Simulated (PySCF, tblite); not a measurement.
**C₄H₁₀Ge₂O₂: geometry, infrared bands and NMR shifts**

What infrared bands and NMR shifts should C₄H₁₀Ge₂O₂ (`C=CC[C](=O)[GeH2][O][GeH3]`) show?

Computed with tblite 0.8.0 and PySCF 2.14.0, with density-fitted response routines of our own, on a single molecule in the gas phase. Atoms are numbered from 0 throughout.

## Step 1: Starting geometry

18 atoms, charge 0, multiplicity 1; geometry from: force field or distance geometry start.

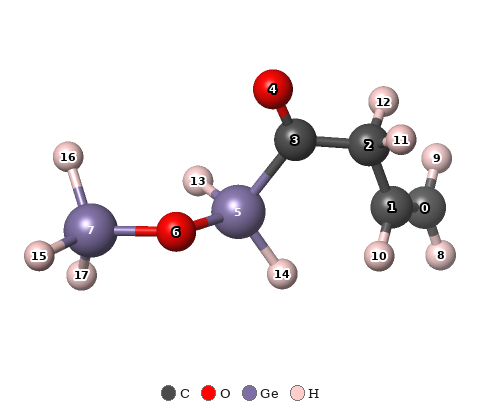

The starting geometry (carbon dark grey, oxygen red, germanium purple, hydrogen pink), atoms numbered; sticks join atoms by distance.

## Step 2: Relaxing the molecule with GFN2-xTB

The job: settings as JSON, then the geometry in Å.

```
{"job": {"kind": "relax", "xc": "GFN2-xTB", "basis": "xTB"}, "charge": 0, "multiplicity": 1}
C     -3.052300     0.983800    -0.746500
C     -2.251600     0.290900     0.031700
C     -1.817600    -1.100600    -0.225100
C     -0.375400    -1.265500    -0.382400
O      0.058700    -2.403100    -0.593800
Ge     0.760100     0.258100    -0.205300
O      2.172800    -0.163600     0.788700
Ge     3.732400     0.230200     0.006600
H     -3.350600     2.015900    -0.514300
H     -3.431400     0.486400    -1.633500
H     -1.852800     0.752300     0.958400
H     -2.312900    -1.751900     0.527000
H     -2.268900    -1.364500    -1.223500
H      1.312300     0.536800    -1.650600
H     -0.046300     1.473300     0.333900
H      4.923900    -0.008600     0.973500
H      3.987500    -0.664300    -1.246800
H      3.803400     1.700900    -0.474600
```

Run with:

```
$ OMP_NUM_THREADS=1 python probes_run.py task.json out
```

This one command runs all jobs of the session in turn.

The program printed:

```text
step      E/eV     max force
  0    -696.30916    3.599
  1    -696.51320    3.541
  2    -696.65859    0.781
  3    -696.71415    0.719
  4    -696.77341    0.734
  5    -696.81689    0.498
  6    -696.85165    0.371
  7    -696.87326    0.379
  8    -696.89735    0.450
  9    -696.91716    0.444
 10    -696.93026    0.291
 11    -696.93894    0.240
 12    -696.94716    0.245
 13    -696.95698    0.286
 14    -696.96640    0.355
 15    -696.97385    0.327
 16    -696.97960    0.220
 17    -696.98431    0.222
 18    -696.98943    0.303
 19    -696.99586    0.278
 20    -697.00205    0.175
 21    -697.00668    0.209
 22    -697.01093    0.243
 23    -697.01588    0.266
 24    -697.02200    0.275
 25    -697.02944    0.236
 26    -697.03698    0.188
 27    -697.04376    0.227
 28    -697.05017    0.253
 29    -697.05673    0.214
 30    -697.06313    0.203
 31    -697.06955    0.185
 32    -697.07640    0.211
 33    -697.08301    0.234
 34    -697.08815    0.167
 35    -697.09159    0.130
 36    -697.09432    0.124
 37    -697.09739    0.166
 38    -697.10033    0.176
 39    -697.10265    0.191
 40    -697.10474    0.098
 41    -697.10659    0.088
 42    -697.10775    0.109
 43    -697.10975    0.107
 44    -697.11117    0.080
 45    -697.11238    0.057
 46    -697.11319    0.062
 47    -697.11392    0.058
 48    -697.11469    0.080
 49    -697.11558    0.086
 50    -697.11655    0.069
 51    -697.11766    0.082
 52    -697.11943    0.111
 53    -697.12149    0.289
 54    -697.12626    0.318
 55    -697.13206    0.316
 56    -697.13024    0.340
 57    -697.13203    0.456
 58    -697.14555    0.257
 59    -697.14828    0.108
 60    -697.15127    0.123
 61    -697.15505    0.207
 62    -697.16154    0.190
 63    -697.16458    0.195
 64    -697.17012    0.148
 65    -697.17344    0.122
 66    -697.17587    0.090
 67    -697.17760    0.094
 68    -697.17957    0.110
 69    -697.18154    0.096
 70    -697.18344    0.111
 71    -697.18528    0.093
 72    -697.18715    0.106
 73    -697.18891    0.089
 74    -697.19006    0.067
 75    -697.19111    0.068
 76    -697.19236    0.100
 77    -697.19409    0.141
 78    -697.19605    0.129
 79    -697.19792    0.091
 80    -697.19969    0.099
 81    -697.20193    0.134
 82    -697.20513    0.202
 83    -697.20939    0.181
 84    -697.21327    0.184
 85    -697.21625    0.115
 86    -697.21872    0.147
 87    -697.22242    0.196
 88    -697.22725    0.190
 89    -697.23210    0.187
 90    -697.23524    0.219
 91    -697.23882    0.197
 92    -697.24226    0.140
 93    -697.24950    0.126
 94    -697.25344    0.151
 95    -697.25736    0.133
 96    -697.25943    0.131
 97    -697.26167    0.126
 98    -697.26463    0.111
 99    -697.26890    0.178
100    -697.27157    0.138
101    -697.27379    0.118
102    -697.27564    0.090
103    -697.27795    0.107
104    -697.28083    0.132
105    -697.28432    0.188
106    -697.28867    0.213
107    -697.29473    0.179
108    -697.30201    0.185
109    -697.30851    0.179
110    -697.31334    0.182
111    -697.31739    0.253
112    -697.32102    0.133
113    -697.32719    0.254
114    -697.33358    0.277
115    -697.34173    0.418
116    -697.34828    0.240
117    -697.35306    0.163
118    -697.35608    0.178
119    -697.35816    0.110
120    -697.36053    0.106
121    -697.36236    0.075
122    -697.36358    0.087
123    -697.36472    0.078
124    -697.36581    0.084
125    -697.36684    0.085
126    -697.36753    0.042
127    -697.36789    0.033
128    -697.36812    0.034
129    -697.36835    0.041
130    -697.36866    0.048
131    -697.36906    0.050
132    -697.36948    0.046
133    -697.36984    0.049
134    -697.37013    0.043
135    -697.37038    0.034
136    -697.37063    0.032
137    -697.37085    0.036
138    -697.37105    0.036
139    -697.37120    0.030
140    -697.37130    0.020
141    -697.37136    0.013
142    -697.37140    0.014
143    -697.37144    0.013
144    -697.37148    0.014
145    -697.37154    0.018
146    -697.37161    0.021
147    -697.37171    0.026
148    -697.37182    0.024
149    -697.37195    0.022
150    -697.37207    0.024
151    -697.37218    0.023
152    -697.37230    0.024
153    -697.37243    0.021
154    -697.37256    0.027
155    -697.37270    0.034
156    -697.37283    0.036
157    -697.37297    0.032
158    -697.37307    0.019
159    -697.37314    0.014
160    -697.37317    0.009
```

Along the way: (not every step is listed)

```csv
step,energy from step 0 (eV),largest force (eV/Å)
0,0.0000,3.5990
1,-0.2040,3.5406
2,-0.3494,0.7814
3,-0.4050,0.7194
4,-0.4642,0.7336
5,-0.5077,0.4979
6,-0.5425,0.3706
7,-0.5641,0.3789
8,-0.5882,0.4504
22,-0.7018,0.2433
36,-0.7852,0.1243
50,-0.8074,0.0691
64,-0.8610,0.1480
78,-0.8869,0.1294
92,-0.9331,0.1399
106,-0.9795,0.2129
120,-1.0514,0.1061
134,-1.0610,0.0427
148,-1.0627,0.0239
155,-1.0635,0.0340
156,-1.0637,0.0363
157,-1.0638,0.0323
158,-1.0639,0.0186
159,-1.0640,0.0137
160,-1.0640,0.0094
```

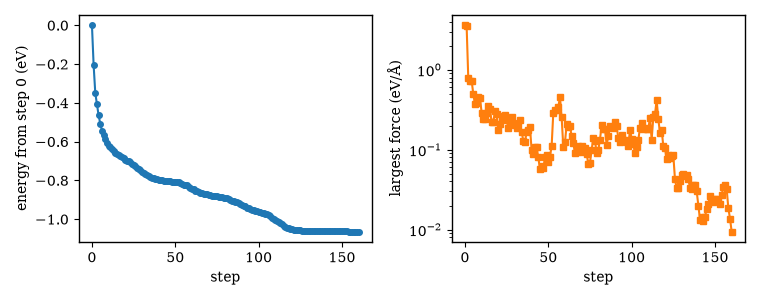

Energy and force, step by step.

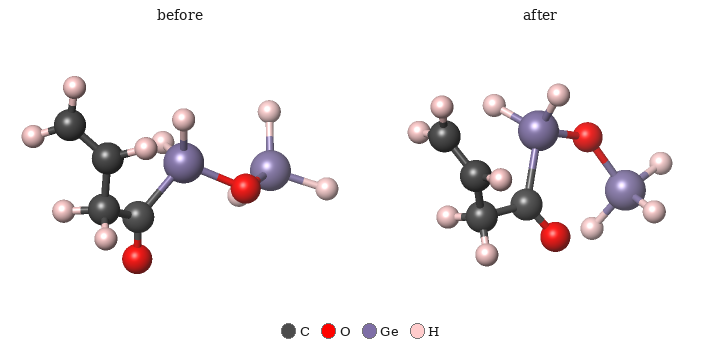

Before and after, at one scale.

Close pairs (by a distance rule), those that changed most:

```csv
bond,before (Å),after (Å),change (Å)
C3–Ge5,1.908,2.029,+0.120
Ge7–H16,1.561,1.496,-0.065
Ge7–H15,1.553,1.495,-0.058
Ge5–H13,1.572,1.514,-0.058
C2–C3,1.460,1.508,+0.048
Ge5–O6,1.778,1.732,-0.046
Ge7–H17,1.549,1.504,-0.045
Ge5–H14,1.555,1.513,-0.042
```

The final coordinates are the input of the step that follows.

## Step 3: Infrared spectrum with GFN2-xTB

The job: settings as JSON, then the geometry in Å.

```
{"job": {"kind": "ir", "xc": "GFN2-xTB", "basis": "xTB"}, "charge": 0, "multiplicity": 1}
C     -2.872545     0.789243    -0.646896
C     -2.326961    -0.071043     0.195184
C     -1.444621    -1.198791    -0.229649
C      0.004655    -0.792610    -0.136140
O      0.872987    -1.536345     0.242945
Ge     0.542812     1.080291    -0.700702
O      2.270703     1.002995    -0.613446
Ge     3.399071    -0.239703    -0.042580
H     -3.484129     1.607741    -0.308981
H     -2.756703     0.688276    -1.714007
H     -2.471467     0.034501     1.261917
H     -1.613563    -2.101499     0.361979
H     -1.615020    -1.426521    -1.286308
H      0.205127     1.453221    -2.129197
H      0.120556     2.193828     0.231756
H      3.143132    -0.537199     1.400247
H      3.319626    -1.436112    -0.936712
H      4.697580     0.496046    -0.225828
```

The program printed:

```text
mode    cm-1     km/mol
  1      16.6      0.06
  2      46.8      0.54
  3      63.2      0.59
  4      76.7      6.50
  5      88.1      7.16
  6     132.0      3.80
  7     182.1      1.66
  8     256.0      0.88
  9     258.6      9.40
 10     315.2     16.87
 11     357.5      7.48
 12     380.5     50.86
 13     414.7      3.54
 14     513.4     35.24
 15     547.3    223.26
 16     575.2    116.57
 17     576.5     98.18
 18     604.7     17.94
 19     630.4    377.54
 20     667.8     74.38
 21     707.1    235.44
 22     785.7     58.69
 23     793.2    206.63
 24     797.9    186.11
 25     833.9    168.84
 26     870.9      7.21
 27     895.8     16.38
 28     974.0      5.64
 29    1008.2     29.62
 30    1017.9      2.41
 31    1088.5     65.32
 32    1173.2      2.80
 33    1244.6      6.57
 34    1283.5      9.00
 35    1399.4      3.57
 36    1427.5     12.01
 37    1695.6    103.76
 38    1728.7    298.09
 39    1846.4    189.47
 40    1912.9    506.15
 41    1937.3    105.09
 42    2011.0    494.57
 43    2037.8    520.30
 44    2946.4      7.66
 45    2974.6     16.21
 46    3064.0     18.15
 47    3094.0     19.06
 48    3131.7     28.67
```

The strongest bands and the atoms that carry them (share of the mass-weighted mode):

```csv
cm⁻¹,km/mol,atoms
547,223.3,"C3 23 %, O4 15 %, H13 11 %"
630,377.5,"H16 21 %, O6 20 %, H15 20 %, H17 18 %"
707,235.4,"H14 30 %, O6 26 %, H13 22 %"
793,206.6,"H14 32 %, H13 31 %, H17 13 %"
1729,298.1,"C3 50 %, O4 34 %"
1913,506.1,"H14 59 %, H13 39 %"
2011,494.6,"H17 47 %, H16 29 %, H15 22 %"
2038,520.3,"H15 53 %, H16 45 %"
```

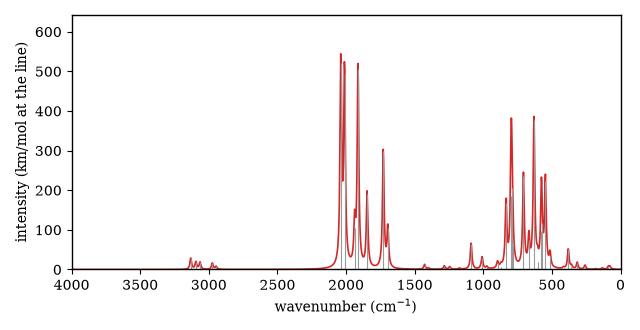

The infrared spectrum from these modes, unscaled. Lines are broadened to a width of 14 cm⁻¹ (Lorentzian).

## Step 4: Nuclear shieldings: PBE0/pcSseg-1

Same as in step 3 but for these lines:

```diff
@@ -1,2 +1,2 @@
-{"job": {"kind": "ir", "xc": "GFN2-xTB", "basis": "xTB"}, "charge": 0, "multiplicity": 1}
+{"job": {"kind": "nmr", "xc": "PBE0", "basis": "pcSseg-1"}, "charge": 0, "multiplicity": 1}
 C     -2.872545     0.789243    -0.646896
```

Level: GIAO PBE0/pcSseg-1 NMR shielding, non-relativistic, gas phase.

The program printed:

```text
coarse grid: 70632 points
cycle   1  E = -4461.2199129418  dE = -2.754e-01  |g| = 1.625e+00  |ddm| = 4.065e+00
cycle   2  E = -4460.2064154782  dE =  1.013e+00  |g| = 2.762e+00  |ddm| = 2.975e+00
cycle   3  E = -4461.4730950187  dE = -1.267e+00  |g| = 5.658e-01  |ddm| = 2.520e+00
cycle   4  E = -4461.5277806349  dE = -5.469e-02  |g| = 1.435e-01  |ddm| = 4.454e-01
cycle   5  E = -4461.5294509719  dE = -1.670e-03  |g| = 7.971e-02  |ddm| = 1.340e-01
cycle   6  E = -4461.5306095668  dE = -1.159e-03  |g| = 1.295e-02  |ddm| = 6.063e-02
cycle   7  E = -4461.5306371289  dE = -2.756e-05  |g| = 3.036e-03  |ddm| = 1.339e-02
cycle   8  E = -4461.5306390699  dE = -1.941e-06  |g| = 1.115e-03  |ddm| = 3.525e-03
final grid: 147048 points
cycle   9  E = -4461.5306531266  dE =  3.532e-07  |g| = 1.798e-03  |ddm| = 3.147e-03
cycle  10  E = -4461.5306516040  dE =  1.523e-06  |g| = 3.242e-03  |ddm| = 3.591e-03
cycle  11  E = -4461.5306537755  dE = -2.171e-06  |g| = 3.014e-04  |ddm| = 2.394e-03
cycle  12  E = -4461.5306537899  dE = -1.432e-08  |g| = 5.680e-05  |ddm| = 2.048e-04
cycle  13  E = -4461.5306537905  dE = -6.839e-10  |g| = 7.498e-06  |ddm| = 4.520e-05
converged SCF energy = -4461.5306537905

GIAO shielding tensors (ppm)
atom      isotropic    diamagn.    paramagn.     s11        s22        s33       span
  0 C       55.021     254.705    -199.683    -60.563     67.342    158.285    218.848
  1 C       46.459     259.295    -212.837    -78.896     52.701    165.571    244.467
  2 C      126.974     252.562    -125.589     99.138    126.251    155.531     56.393
  3 C      -56.785     256.451    -313.237   -144.655   -100.952     75.251    219.907
  4 O     -452.491     404.243    -856.734  -1205.917   -460.235    308.680   1514.597
  5 Ge    1432.268    2758.228   -1325.960   1288.479   1339.191   1669.135    380.656
  6 O      371.819     408.902     -37.083    280.409    413.324    421.724    141.315
  7 Ge    1390.514    2755.394   -1364.880   1275.574   1292.678   1603.289    327.715
  8 H       25.963      29.029      -3.066     22.892     25.853     29.143      6.250
  9 H       25.753      31.345      -5.591     21.551     26.114     29.595      8.044
 10 H       25.461      32.235      -6.773     22.912     25.929     27.543      4.631
 11 H       28.216      30.816      -2.600     25.229     27.701     31.718      6.489
 12 H       28.627      31.584      -2.957     26.295     27.851     31.733      5.438
 13 H       26.186      30.507      -4.321     18.708     23.307     36.544     17.836
 14 H       26.206      30.774      -4.567     18.129     23.795     36.695     18.567
 15 H       26.426      30.080      -3.653     19.995     22.583     36.701     16.706
 16 H       26.471      29.666      -3.195     20.049     22.636     36.728     16.679
 17 H       26.720      28.081      -1.362     19.263     22.592     38.305     19.042
```

It took 73 s on 1 thread of Arm Neoverse V1, shared host; peak memory 1.1 GiB.

Shifts follow as δ = σ(reference) − σ, with reference shieldings (ppm) from runs at the same level and on the same kind of geometry: ¹H TMS 31.72, ¹³C TMS 186.9, ¹⁷O H2O 336.1, ⁷³Ge GeMe4 1331. The references are single molecules in the gas phase, so shifts against H2O, NH3, PH3, H3PO4 or CFCl3 are not on the usual liquid scales and can be off by tens of ppm. Atoms listed in one row are averaged.

```csv
atoms,environment,σ (ppm),δ (ppm)
C3,carbonyl carbon,-56.8,243.7
C1,alkene CH,46.5,140.5
C0,terminal =CH2 carbon,55.0,131.9
C2,sp3 CH2 α to a carbonyl,127.0,60.0
H10,hydrogen on an alkene CH,25.46,6.26
H9,hydrogen on a terminal =CH2 carbon,25.75,5.96
H8,hydrogen on a terminal =CH2 carbon,25.96,5.75
"H13, H14","hydrogen on a germanium bonded to C, O",26.20,5.52
"H15, H16, H17",hydrogen on a germanium bonded to O,26.54,5.18
"H11, H12",hydrogen on an sp3 CH2 α to a carbonyl,28.42,3.30
O4,carbonyl oxygen,-452.5,788.6
O6,oxygen bonded to 2 Ge,371.8,-35.7
Ge7,"germanium bonded to O, 3 H",1391,-60
Ge5,"germanium bonded to C, O, 2 H",1432,-101
```

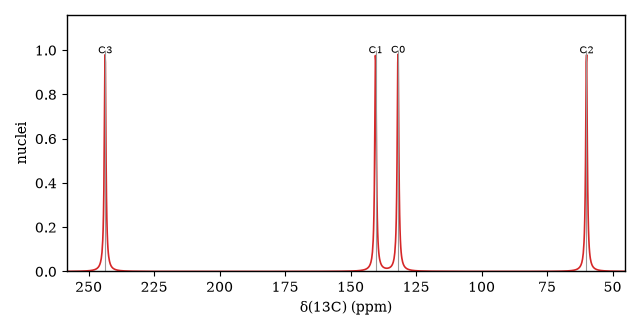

¹³C lines at the computed shifts, without couplings. Lines are broadened to a width of 0.74 ppm (Lorentzian).

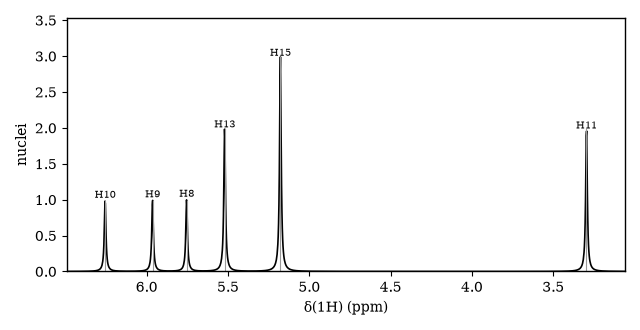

¹H lines at the computed shifts, without couplings. Lines are broadened to a width of 0.01 ppm (Lorentzian).

Charges from the same density, by scheme (e):

```csv
atoms,Mulliken,IAO,Hirshfeld,ESP fit
C0,-0.14,-0.31,-0.09,-0.49
C1,-0.28,-0.13,-0.03,-0.05
C2,-0.12,-0.32,-0.08,-0.22
C3,-0.02,0.18,0.10,0.43
O4,-0.35,-0.36,-0.18,-0.42
Ge5,0.73,0.77,0.37,0.42
O6,-0.91,-0.83,-0.35,-0.46
Ge7,0.57,0.74,0.35,0.39
```

ESP fit charges:

C0 -0.49; C1 -0.05; C2 -0.22; C3 0.43; O4 -0.42; Ge5 0.42; O6 -0.46; Ge7 0.39; H8 0.20; H9 0.20; H10 0.12; H11 0.11; H12 0.11; H13 -0.08; H14 -0.08; H15 -0.05; H16 -0.05; H17 -0.09

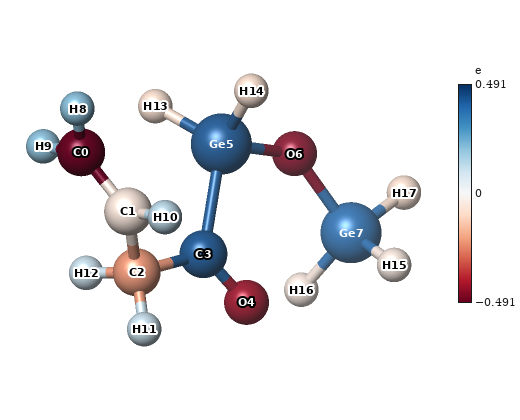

ESP fit charges, as colours on the atoms.

Mayer bond orders: C0–C1 1.95, C1–C2 1.02, C2–C3 0.93, C3–O4 1.92, C3–Ge5 0.73, Ge5–O6 0.87, O6–Ge7 0.77.

Orbitals, density, ELF and potential are computed afterwards from the orbital file.

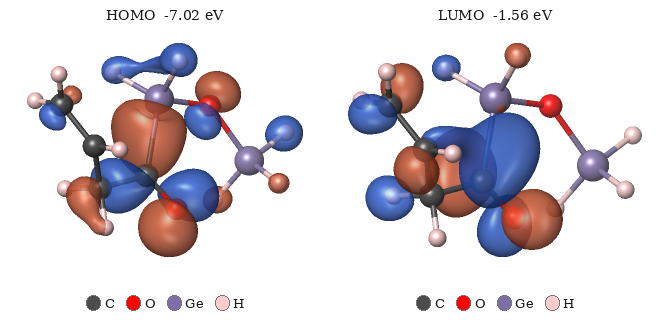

PBE0/pcSseg-1 orbitals near the gap, drawn at the value that encloses 70 % of each; the two colours are the two signs.

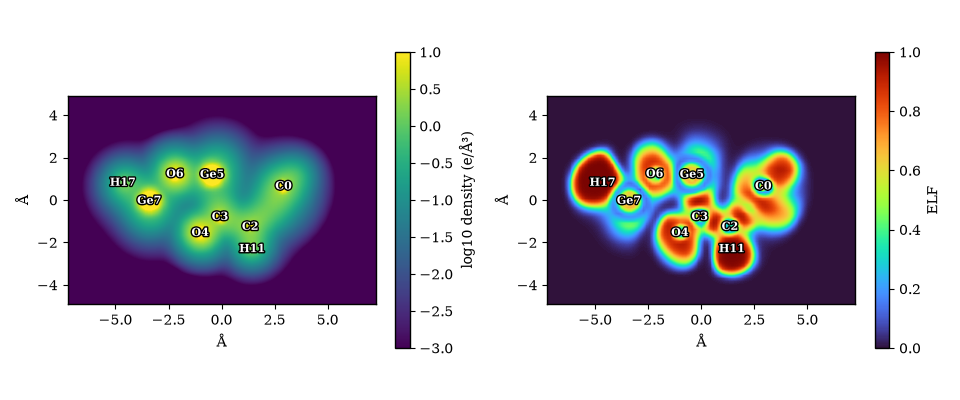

Density (left) and ELF (right) in a plane through or near 9 of the atoms.

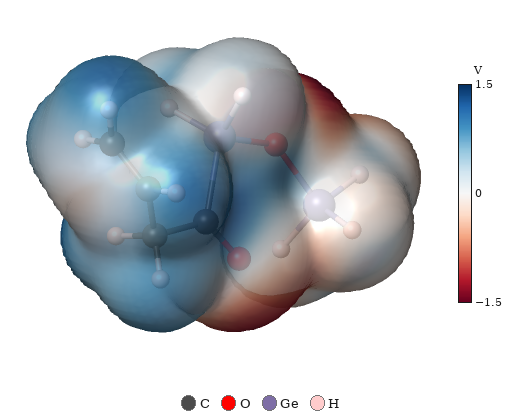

Electrostatic potential on the surface of density 0.002 e/bohr³; red is low, blue high. It runs from -1.50 V near O6 to 1.26 V near H12.

## Step 5: Outcome

| quantity | value |
| --- | --- |
| strongest single infrared mode (GFN2-xTB) | 2038 cm⁻¹, 520 km/mol |
| zero-point energy (GFN2-xTB) | 73.5 kcal/mol |
| ¹³C shifts against TMS (PBE0/pcSseg-1) | 243.7, 140.5, 131.9, 60.0 ppm |
| ¹H shifts against TMS (PBE0/pcSseg-1, means over atoms taken as alike) | 6.26, 5.96, 5.75, 5.52, 5.18, 3.30 ppm |
| ¹⁷O shifts against H2O (PBE0/pcSseg-1) | 788.6, -35.7 ppm |
| ⁷³Ge shifts against GeMe4 (PBE0/pcSseg-1) | -60, -101 ppm |
| surface potential, least and greatest | -1.50 V and 1.26 V |

The optimisation took 160 steps and gained 1.064 eV; among the close pairs (by a distance rule), C3–Ge5 changed most, from 1.908 to 2.029 Å. All 48 modes are real, so the xTB geometry is a minimum. The strongest single mode, at 2038 cm⁻¹, moves mainly H15 and H16. Unscaled tight-binding wavenumbers are off by several per cent, some by more. Its intensities can rank the bands wrongly. H10 (hydrogen on an alkene CH) lies farthest downfield among hydrogen, at 6.26 ppm; a vinylic proton, deshielded by the sp2 carbon and the C=C anisotropy. At PBE0/pcSseg-1: Shielding is most anisotropic at O4 (span 1515 ppm, paramagnetic term -857 ppm). At PBE0/pcSseg-1, counted by nearest atom on the grid, the HOMO lies on O4 36 %; C3 15 %, the LUMO on C3 39 %; O4 25 %. Spin-orbit coupling is left out, which matters for shieldings and couplings at and beside the heavy atoms.
